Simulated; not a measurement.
## TaH$_{5}$BrO$_{4}$F: molecular dynamics (part 1 of 5)

- system: TaH$_{5}$BrO$_{4}$F
- method: RKS PBE/def2-SVP

It belongs to a series of runs on one base structure; here: dynamics from the highest image of the converged band. Figures and captions count atoms from 1; the log counts them from 0 in places.

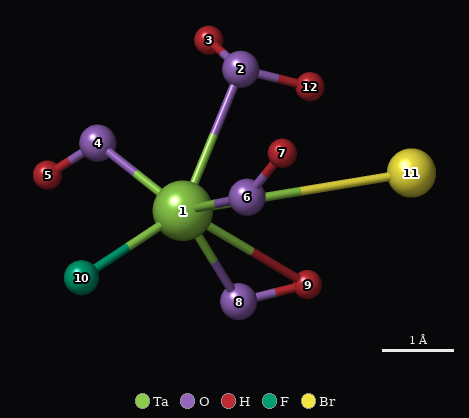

*The input geometry (ball-and-stick view, seen at a tilt; atoms are numbered from 1 in the order of the input). Sticks mark near contacts.*

**Results in brief**

| quantity | value |
| --- | --- |
| outcome | finished |
| mean temperature over the second half | 55 K |
| trajectory | 200 steps, 100 fs |
| ensemble | nve |
| temperature in the input | 100.0 K |
| time step | 0.5 fs |
| potential energy (last step) | −82554.7332 eV |
| mean-field energy (last step) | −82554.7332 eV |
| largest force (length of the vector) (last step) | 1.267 eV/Å |
| hardware | 4 threads of Arm Neoverse V1, 24 GiB of memory available, shared host |
| wall time | 9 min (CPU time 35 min) |
| peak memory | 0.28 GiB |

**Remarks**

So short a trajectory is not equilibrated.

**Input**
```yaml
crystal:
  periodic: [false, false, false]
  atoms:
    - { symbol: Ta, position_ang: [-0.359334, -0.123092, 0.186698] }
    - { symbol: O, position_ang: [1.829968, -0.074151, 0.341385] }
    - { symbol: H, position_ang: [2.075016, -0.37563, 1.243505] }
    - { symbol: O, position_ang: [0.1254, -1.151602, 1.77101] }
    - { symbol: H, position_ang: [-0.545227, -1.447214, 2.415561] }
    - { symbol: O, position_ang: [0.090236, 0.064459, -1.642974] }
    - { symbol: H, position_ang: [0.835096, 0.08941, -2.266249] }
    - { symbol: O, position_ang: [-1.204049, 1.403953, 0.843813] }
    - { symbol: H, position_ang: [-0.598255, 2.221108, 0.713387] }
    - { symbol: F, position_ang: [-1.825065, -1.260053, -0.123242] }
    - { symbol: Br, position_ang: [1.428323, 2.865784, 0.234673] }
    - { symbol: H, position_ang: [1.990888, 0.979527, 0.303731] }
basis:
  gaussian: { orbitals: def2-SVP }
hamiltonian:
  xc: pbe
md:
  timestep: 0.5
  n_steps: 200
  ensemble: nve
  temperature: 100.0
  initial_velocities: maxwell_boltzmann
  seed: 10677
```

Command:
```bash
dft run input.yaml --threads 4 --pin off --max-ram 5120MiB --backend cpu --events-out ev --progress --plain --runs-dir out
```

**The program's output**
```
Engine: dft, aarch64-unknown-linux-gnu
Functional definition: PBE
  parameter kappa = 0.804
  parameter beta = 0.06672455060314922
  exchange = pbe_x(kappa = kappa, mu = beta*pi^2/3)
  correlation = pbe_c(beta = beta)
1659 factors; their error is unknown
mean field evaluation 1: about -82533.1679 eV, gradient 1.1e2 eV
mean field evaluation 2: about -82286.9717 eV, gradient 3.3e2 eV
mean field evaluation 4: about -82553.0617 eV, gradient 3.2e1 eV
mean field evaluation 8: about -82554.8905 eV, gradient 1.0e0 eV
mean field evaluation 16: about -82554.7858 eV, gradient 8.8e-3 eV
mean field -82554.78580470 eV, -3033.8324206791 hartree, gradient 7.6e-5 eV, S^2 0.000000; 0 other end points of the search recorded, 0 dependent functions left out
the calculation of the forces begins
reference -82554.78586997 eV, -3033.8324230777 hartree; 47, 47 occupied and 112, 112 virtual orbitals, 1659 factors
md step     0: t =     0.00 fs  T =   100.0 K  F+E_penalty+E_count = -82554.78580470 eV  E_kin = 0.129260 eV  conserved = -82554.65654470 eV  (33 SCF iters)
these checks for a lower state are left out or cut short: starts, cluster_reference, orbital_swaps, neighbouring_geometries, increment
1659 factors; their error is unknown
mean field -82554.78209587 eV, -3033.8322843821 hartree, gradient 2.0e-5 eV, S^2 0.000000; 0 other end points of the search recorded, 0 dependent functions left out
the calculation of the forces begins
reference -82554.78216110 eV, -3033.8322867793 hartree; 47, 47 occupied and 112, 112 virtual orbitals, 1659 factors
md step     1: t =     0.50 fs  T =    97.2 K  F+E_penalty+E_count = -82554.78209587 eV  E_kin = 0.125642 eV  conserved = -82554.65645372 eV  (33 SCF iters)
[... from here on the SCF iterations and repeated set-up lines of each step are left out, up to the last step ...]
md step     2: t =     1.00 fs  T =    89.4 K  F+E_penalty+E_count = -82554.77183387 eV  E_kin = 0.115612 eV  conserved = -82554.65622169 eV  (33 SCF iters)
md step     3: t =     1.50 fs  T =    79.5 K  F+E_penalty+E_count = -82554.75864771 eV  E_kin = 0.102709 eV  conserved = -82554.65593893 eV  (33 SCF iters)
md step     4: t =     2.00 fs  T =    70.6 K  F+E_penalty+E_count = -82554.74697286 eV  E_kin = 0.091265 eV  conserved = -82554.65570812 eV  (32 SCF iters)
md step     5: t =     2.50 fs  T =    65.6 K  F+E_penalty+E_count = -82554.74042479 eV  E_kin = 0.084811 eV  conserved = -82554.65561423 eV  (33 SCF iters)
md step     6: t =     3.00 fs  T =    65.6 K  F+E_penalty+E_count = -82554.74046517 eV  E_kin = 0.084770 eV  conserved = -82554.65569511 eV  (33 SCF iters)
md step     7: t =     3.50 fs  T =    69.6 K  F+E_penalty+E_count = -82554.74583236 eV  E_kin = 0.089913 eV  conserved = -82554.65591949 eV  (33 SCF iters)
md step     8: t =     4.00 fs  T =    74.9 K  F+E_penalty+E_count = -82554.75305149 eV  E_kin = 0.096860 eV  conserved = -82554.65619160 eV  (33 SCF iters)
md step     9: t =     4.50 fs  T =    78.6 K  F+E_penalty+E_count = -82554.75793761 eV  E_kin = 0.101552 eV  conserved = -82554.65638575 eV  (33 SCF iters)
md step    10: t =     5.00 fs  T =    78.2 K  F+E_penalty+E_count = -82554.75752753 eV  E_kin = 0.101121 eV  conserved = -82554.65640634 eV  (33 SCF iters)
md step    11: t =     5.50 fs  T =    73.7 K  F+E_penalty+E_count = -82554.75153518 eV  E_kin = 0.095294 eV  conserved = -82554.65624150 eV  (32 SCF iters)
md step    12: t =     6.00 fs  T =    66.9 K  F+E_penalty+E_count = -82554.74249221 eV  E_kin = 0.086507 eV  conserved = -82554.65598499 eV  (33 SCF iters)
md step    13: t =     6.50 fs  T =    60.7 K  F+E_penalty+E_count = -82554.73429871 eV  E_kin = 0.078510 eV  conserved = -82554.65578902 eV  (33 SCF iters)
md step    14: t =     7.00 fs  T =    57.4 K  F+E_penalty+E_count = -82554.72992586 eV  E_kin = 0.074162 eV  conserved = -82554.65576370 eV  (33 SCF iters)
md step    15: t =     7.50 fs  T =    57.1 K  F+E_penalty+E_count = -82554.72976412 eV  E_kin = 0.073864 eV  conserved = -82554.65590004 eV  (34 SCF iters)
md step    16: t =     8.00 fs  T =    58.5 K  F+E_penalty+E_count = -82554.73173859 eV  E_kin = 0.075651 eV  conserved = -82554.65608764 eV  (34 SCF iters)
md step    17: t =     8.50 fs  T =    59.4 K  F+E_penalty+E_count = -82554.73294569 eV  E_kin = 0.076740 eV  conserved = -82554.65620529 eV  (34 SCF iters)
md step    18: t =     9.00 fs  T =    58.3 K  F+E_penalty+E_count = -82554.73149898 eV  E_kin = 0.075302 eV  conserved = -82554.65619738 eV  (34 SCF iters)
md step    19: t =     9.50 fs  T =    55.2 K  F+E_penalty+E_count = -82554.72742614 eV  E_kin = 0.071339 eV  conserved = -82554.65608674 eV  (35 SCF iters)
md step    20: t =    10.00 fs  T =    51.4 K  F+E_penalty+E_count = -82554.72237054 eV  E_kin = 0.066429 eV  conserved = -82554.65594192 eV  (34 SCF iters)
md step    21: t =    10.50 fs  T =    48.5 K  F+E_penalty+E_count = -82554.71855863 eV  E_kin = 0.062723 eV  conserved = -82554.65583515 eV  (34 SCF iters)
md step    22: t =    11.00 fs  T =    47.8 K  F+E_penalty+E_count = -82554.71766046 eV  E_kin = 0.061844 eV  conserved = -82554.65581679 eV  (34 SCF iters)
md step    23: t =    11.50 fs  T =    49.6 K  F+E_penalty+E_count = -82554.71999164 eV  E_kin = 0.064092 eV  conserved = -82554.65589971 eV  (34 SCF iters)
md step    24: t =    12.00 fs  T =    52.8 K  F+E_penalty+E_count = -82554.72430611 eV  E_kin = 0.068251 eV  conserved = -82554.65605540 eV  (33 SCF iters)
md step    25: t =    12.50 fs  T =    55.7 K  F+E_penalty+E_count = -82554.72824746 eV  E_kin = 0.072028 eV  conserved = -82554.65621992 eV  (33 SCF iters)
md step    26: t =    13.00 fs  T =    56.5 K  F+E_penalty+E_count = -82554.72935251 eV  E_kin = 0.073038 eV  conserved = -82554.65631445 eV  (33 SCF iters)
md step    27: t =    13.50 fs  T =    54.2 K  F+E_penalty+E_count = -82554.72628035 eV  E_kin = 0.070003 eV  conserved = -82554.65627703 eV  (34 SCF iters)
md step    28: t =    14.00 fs  T =    49.2 K  F+E_penalty+E_count = -82554.71973848 eV  E_kin = 0.063635 eV  conserved = -82554.65610304 eV  (34 SCF iters)
md step    29: t =    14.50 fs  T =    43.8 K  F+E_penalty+E_count = -82554.71250139 eV  E_kin = 0.056633 eV  conserved = -82554.65586847 eV  (33 SCF iters)
md step    30: t =    15.00 fs  T =    40.6 K  F+E_penalty+E_count = -82554.70820685 eV  E_kin = 0.052502 eV  conserved = -82554.65570483 eV  (34 SCF iters)
md step    31: t =    15.50 fs  T =    41.5 K  F+E_penalty+E_count = -82554.70934691 eV  E_kin = 0.053627 eV  conserved = -82554.65572030 eV  (34 SCF iters)
md step    32: t =    16.00 fs  T =    46.2 K  F+E_penalty+E_count = -82554.71564638 eV  E_kin = 0.059729 eV  conserved = -82554.65591757 eV  (34 SCF iters)
md step    33: t =    16.50 fs  T =    52.5 K  F+E_penalty+E_count = -82554.72402954 eV  E_kin = 0.067844 eV  conserved = -82554.65618562 eV  (34 SCF iters)
md step    34: t =    17.00 fs  T =    57.2 K  F+E_penalty+E_count = -82554.73029238 eV  E_kin = 0.073915 eV  conserved = -82554.65637736 eV  (34 SCF iters)
md step    35: t =    17.50 fs  T =    58.0 K  F+E_penalty+E_count = -82554.73134111 eV  E_kin = 0.074937 eV  conserved = -82554.65640377 eV  (34 SCF iters)
md step    36: t =    18.00 fs  T =    54.4 K  F+E_penalty+E_count = -82554.72660755 eV  E_kin = 0.070339 eV  conserved = -82554.65626811 eV  (35 SCF iters)
md step    37: t =    18.50 fs  T =    48.0 K  F+E_penalty+E_count = -82554.71806781 eV  E_kin = 0.062027 eV  conserved = -82554.65604083 eV  (34 SCF iters)
md step    38: t =    19.00 fs  T =    41.3 K  F+E_penalty+E_count = -82554.70919455 eV  E_kin = 0.053382 eV  conserved = -82554.65581257 eV  (35 SCF iters)
md step    39: t =    19.50 fs  T =    37.0 K  F+E_penalty+E_count = -82554.70353158 eV  E_kin = 0.047870 eV  conserved = -82554.65566192 eV  (33 SCF iters)
md step    40: t =    20.00 fs  T =    37.0 K  F+E_penalty+E_count = -82554.70343708 eV  E_kin = 0.047801 eV  conserved = -82554.65563646 eV  (35 SCF iters)
md step    41: t =    20.50 fs  T =    41.4 K  F+E_penalty+E_count = -82554.70930741 eV  E_kin = 0.053561 eV  conserved = -82554.65574596 eV  (33 SCF iters)
md step    42: t =    21.00 fs  T =    49.1 K  F+E_penalty+E_count = -82554.71942213 eV  E_kin = 0.063463 eV  conserved = -82554.65595877 eV  (35 SCF iters)
md step    43: t =    21.50 fs  T =    57.5 K  F+E_penalty+E_count = -82554.73046595 eV  E_kin = 0.074262 eV  conserved = -82554.65620409 eV  (33 SCF iters)
md step    44: t =    22.00 fs  T =    63.7 K  F+E_penalty+E_count = -82554.73866478 eV  E_kin = 0.082276 eV  conserved = -82554.65638845 eV  (33 SCF iters)
md step    45: t =    22.50 fs  T =    65.6 K  F+E_penalty+E_count = -82554.74124945 eV  E_kin = 0.084818 eV  conserved = -82554.65643133 eV  (33 SCF iters)
md step    46: t =    23.00 fs  T =    62.9 K  F+E_penalty+E_count = -82554.73767615 eV  E_kin = 0.081364 eV  conserved = -82554.65631197 eV  (34 SCF iters)
md step    47: t =    23.50 fs  T =    57.1 K  F+E_penalty+E_count = -82554.72990058 eV  E_kin = 0.073806 eV  conserved = -82554.65609494 eV  (34 SCF iters)
md step    48: t =    24.00 fs  T =    50.6 K  F+E_penalty+E_count = -82554.72135187 eV  E_kin = 0.065451 eV  conserved = -82554.65590083 eV  (33 SCF iters)
md step    49: t =    24.50 fs  T =    45.9 K  F+E_penalty+E_count = -82554.71509317 eV  E_kin = 0.059268 eV  conserved = -82554.65582542 eV  (33 SCF iters)
md step    50: t =    25.00 fs  T =    43.7 K  F+E_penalty+E_count = -82554.71236414 eV  E_kin = 0.056487 eV  conserved = -82554.65587666 eV  (33 SCF iters)
md step    51: t =    25.50 fs  T =    43.7 K  F+E_penalty+E_count = -82554.71242979 eV  E_kin = 0.056443 eV  conserved = -82554.65598677 eV  (33 SCF iters)
md step    52: t =    26.00 fs  T =    44.5 K  F+E_penalty+E_count = -82554.71357155 eV  E_kin = 0.057493 eV  conserved = -82554.65607902 eV  (33 SCF iters)
md step    53: t =    26.50 fs  T =    45.0 K  F+E_penalty+E_count = -82554.71427486 eV  E_kin = 0.058160 eV  conserved = -82554.65611494 eV  (35 SCF iters)
md step    54: t =    27.00 fs  T =    44.7 K  F+E_penalty+E_count = -82554.71387889 eV  E_kin = 0.057784 eV  conserved = -82554.65609521 eV  (33 SCF iters)
md step    55: t =    27.50 fs  T =    43.8 K  F+E_penalty+E_count = -82554.71260727 eV  E_kin = 0.056566 eV  conserved = -82554.65604137 eV  (34 SCF iters)
md step    56: t =    28.00 fs  T =    42.7 K  F+E_penalty+E_count = -82554.71124027 eV  E_kin = 0.055258 eV  conserved = -82554.65598184 eV  (34 SCF iters)
md step    57: t =    28.50 fs  T =    42.3 K  F+E_penalty+E_count = -82554.71065291 eV  E_kin = 0.054707 eV  conserved = -82554.65594625 eV  (34 SCF iters)
md step    58: t =    29.00 fs  T =    42.8 K  F+E_penalty+E_count = -82554.71133504 eV  E_kin = 0.055376 eV  conserved = -82554.65595913 eV  (34 SCF iters)
md step    59: t =    29.50 fs  T =    44.1 K  F+E_penalty+E_count = -82554.71301639 eV  E_kin = 0.056989 eV  conserved = -82554.65602752 eV  (34 SCF iters)
md step    60: t =    30.00 fs  T =    45.2 K  F+E_penalty+E_count = -82554.71458680 eV  E_kin = 0.058458 eV  conserved = -82554.65612863 eV  (34 SCF iters)
md step    61: t =    30.50 fs  T =    45.1 K  F+E_penalty+E_count = -82554.71448425 eV  E_kin = 0.058275 eV  conserved = -82554.65620908 eV  (36 SCF iters)
md step    62: t =    31.00 fs  T =    42.8 K  F+E_penalty+E_count = -82554.71153859 eV  E_kin = 0.055334 eV  conserved = -82554.65620486 eV  (34 SCF iters)
md step    63: t =    31.50 fs  T =    38.6 K  F+E_penalty+E_count = -82554.70593245 eV  E_kin = 0.049849 eV  conserved = -82554.65608390 eV  (33 SCF iters)
md step    64: t =    32.00 fs  T =    33.8 K  F+E_penalty+E_count = -82554.69963231 eV  E_kin = 0.043745 eV  conserved = -82554.65588774 eV  (33 SCF iters)
md step    65: t =    32.50 fs  T =    30.9 K  F+E_penalty+E_count = -82554.69569886 eV  E_kin = 0.039970 eV  conserved = -82554.65572896 eV  (34 SCF iters)
md step    66: t =    33.00 fs  T =    31.6 K  F+E_penalty+E_count = -82554.69655998 eV  E_kin = 0.040836 eV  conserved = -82554.65572375 eV  (33 SCF iters)
md step    67: t =    33.50 fs  T =    35.9 K  F+E_penalty+E_count = -82554.70228485 eV  E_kin = 0.046386 eV  conserved = -82554.65589891 eV  (32 SCF iters)
md step    68: t =    34.00 fs  T =    41.8 K  F+E_penalty+E_count = -82554.71020258 eV  E_kin = 0.054040 eV  conserved = -82554.65616252 eV  (33 SCF iters)
md step    69: t =    34.50 fs  T =    46.4 K  F+E_penalty+E_count = -82554.71628434 eV  E_kin = 0.059916 eV  conserved = -82554.65636812 eV  (33 SCF iters)
md step    70: t =    35.00 fs  T =    47.2 K  F+E_penalty+E_count = -82554.71736029 eV  E_kin = 0.060951 eV  conserved = -82554.65640978 eV  (34 SCF iters)
md step    71: t =    35.50 fs  T =    43.7 K  F+E_penalty+E_count = -82554.71275933 eV  E_kin = 0.056486 eV  conserved = -82554.65627355 eV  (34 SCF iters)
md step    72: t =    36.00 fs  T =    37.5 K  F+E_penalty+E_count = -82554.70456139 eV  E_kin = 0.048533 eV  conserved = -82554.65602849 eV  (34 SCF iters)
md step    73: t =    36.50 fs  T =    31.5 K  F+E_penalty+E_count = -82554.69654971 eV  E_kin = 0.040764 eV  conserved = -82554.65578592 eV  (34 SCF iters)
md step    74: t =    37.00 fs  T =    28.5 K  F+E_penalty+E_count = -82554.69249069 eV  E_kin = 0.036841 eV  conserved = -82554.65564942 eV  (34 SCF iters)
md step    75: t =    37.50 fs  T =    30.0 K  F+E_penalty+E_count = -82554.69451649 eV  E_kin = 0.038842 eV  conserved = -82554.65567461 eV  (34 SCF iters)
md step    76: t =    38.00 fs  T =    35.9 K  F+E_penalty+E_count = -82554.70224586 eV  E_kin = 0.046395 eV  conserved = -82554.65585072 eV  (35 SCF iters)
md step    77: t =    38.50 fs  T =    44.0 K  F+E_penalty+E_count = -82554.71293761 eV  E_kin = 0.056828 eV  conserved = -82554.65610956 eV  (34 SCF iters)
md step    78: t =    39.00 fs  T =    51.2 K  F+E_penalty+E_count = -82554.72255647 eV  E_kin = 0.066206 eV  conserved = -82554.65635092 eV  (34 SCF iters)
md step    79: t =    39.50 fs  T =    54.8 K  F+E_penalty+E_count = -82554.72734900 eV  E_kin = 0.070873 eV  conserved = -82554.65647580 eV  (33 SCF iters)
md step    80: t =    40.00 fs  T =    53.4 K  F+E_penalty+E_count = -82554.72540397 eV  E_kin = 0.068983 eV  conserved = -82554.65642056 eV  (34 SCF iters)
md step    81: t =    40.50 fs  T =    47.5 K  F+E_penalty+E_count = -82554.71762184 eV  E_kin = 0.061427 eV  conserved = -82554.65619438 eV  (34 SCF iters)
md step    82: t =    41.00 fs  T =    39.9 K  F+E_penalty+E_count = -82554.70752798 eV  E_kin = 0.051632 eV  conserved = -82554.65589584 eV  (33 SCF iters)
md step    83: t =    41.50 fs  T =    34.1 K  F+E_penalty+E_count = -82554.69973091 eV  E_kin = 0.044058 eV  conserved = -82554.65567328 eV  (36 SCF iters)
md step    84: t =    42.00 fs  T =    32.5 K  F+E_penalty+E_count = -82554.69766233 eV  E_kin = 0.042028 eV  conserved = -82554.65563412 eV  (33 SCF iters)
md step    85: t =    42.50 fs  T =    35.7 K  F+E_penalty+E_count = -82554.70195166 eV  E_kin = 0.046179 eV  conserved = -82554.65577279 eV  (34 SCF iters)
md step    86: t =    43.00 fs  T =    42.2 K  F+E_penalty+E_count = -82554.71048529 eV  E_kin = 0.054499 eV  conserved = -82554.65598656 eV  (34 SCF iters)
md step    87: t =    43.50 fs  T =    49.3 K  F+E_penalty+E_count = -82554.71992927 eV  E_kin = 0.063769 eV  conserved = -82554.65616031 eV  (34 SCF iters)
md step    88: t =    44.00 fs  T =    55.1 K  F+E_penalty+E_count = -82554.72748954 eV  E_kin = 0.071252 eV  conserved = -82554.65623706 eV  (33 SCF iters)
md step    89: t =    44.50 fs  T =    58.5 K  F+E_penalty+E_count = -82554.73184692 eV  E_kin = 0.075621 eV  conserved = -82554.65622586 eV  (33 SCF iters)
md step    90: t =    45.00 fs  T =    59.5 K  F+E_penalty+E_count = -82554.73308946 eV  E_kin = 0.076921 eV  conserved = -82554.65616808 eV  (33 SCF iters)
md step    91: t =    45.50 fs  T =    58.8 K  F+E_penalty+E_count = -82554.73211104 eV  E_kin = 0.076010 eV  conserved = -82554.65610127 eV  (34 SCF iters)
md step    92: t =    46.00 fs  T =    57.2 K  F+E_penalty+E_count = -82554.73000956 eV  E_kin = 0.073963 eV  conserved = -82554.65604621 eV  (34 SCF iters)
md step    93: t =    46.50 fs  T =    55.5 K  F+E_penalty+E_count = -82554.72772321 eV  E_kin = 0.071712 eV  conserved = -82554.65601072 eV  (33 SCF iters)
md step    94: t =    47.00 fs  T =    54.1 K  F+E_penalty+E_count = -82554.72586845 eV  E_kin = 0.069868 eV  conserved = -82554.65600014 eV  (33 SCF iters)
md step    95: t =    47.50 fs  T =    53.1 K  F+E_penalty+E_count = -82554.72464728 eV  E_kin = 0.068629 eV  conserved = -82554.65601857 eV  (34 SCF iters)
md step    96: t =    48.00 fs  T =    52.4 K  F+E_penalty+E_count = -82554.72380769 eV  E_kin = 0.067749 eV  conserved = -82554.65605845 eV  (34 SCF iters)
md step    97: t =    48.50 fs  T =    51.6 K  F+E_penalty+E_count = -82554.72280447 eV  E_kin = 0.066716 eV  conserved = -82554.65608889 eV  (33 SCF iters)
md step    98: t =    49.00 fs  T =    50.4 K  F+E_penalty+E_count = -82554.72127751 eV  E_kin = 0.065207 eV  conserved = -82554.65607048 eV  (34 SCF iters)
md step    99: t =    49.50 fs  T =    49.2 K  F+E_penalty+E_count = -82554.71960268 eV  E_kin = 0.063606 eV  conserved = -82554.65599717 eV  (33 SCF iters)
md step   100: t =    50.00 fs  T =    48.7 K  F+E_penalty+E_count = -82554.71892330 eV  E_kin = 0.063002 eV  conserved = -82554.65592124 eV  (33 SCF iters)
md step   101: t =    50.50 fs  T =    49.8 K  F+E_penalty+E_count = -82554.72033446 eV  E_kin = 0.064414 eV  conserved = -82554.65592068 eV  (33 SCF iters)
md step   102: t =    51.00 fs  T =    52.4 K  F+E_penalty+E_count = -82554.72374945 eV  E_kin = 0.067728 eV  conserved = -82554.65602184 eV  (33 SCF iters)
md step   103: t =    51.50 fs  T =    55.2 K  F+E_penalty+E_count = -82554.72753395 eV  E_kin = 0.071367 eV  conserved = -82554.65616727 eV  (33 SCF iters)
md step   104: t =    52.00 fs  T =    56.6 K  F+E_penalty+E_count = -82554.72937855 eV  E_kin = 0.073118 eV  conserved = -82554.65626091 eV  (33 SCF iters)
md step   105: t =    52.50 fs  T =    55.3 K  F+E_penalty+E_count = -82554.72774494 eV  E_kin = 0.071501 eV  conserved = -82554.65624440 eV  (36 SCF iters)
md step   106: t =    53.00 fs  T =    51.6 K  F+E_penalty+E_count = -82554.72278435 eV  E_kin = 0.066657 eV  conserved = -82554.65612759 eV  (34 SCF iters)
md step   107: t =    53.50 fs  T =    46.6 K  F+E_penalty+E_count = -82554.71622441 eV  E_kin = 0.060255 eV  conserved = -82554.65596907 eV  (34 SCF iters)
md step   108: t =    54.00 fs  T =    42.3 K  F+E_penalty+E_count = -82554.71049388 eV  E_kin = 0.054658 eV  conserved = -82554.65583566 eV  (34 SCF iters)
```
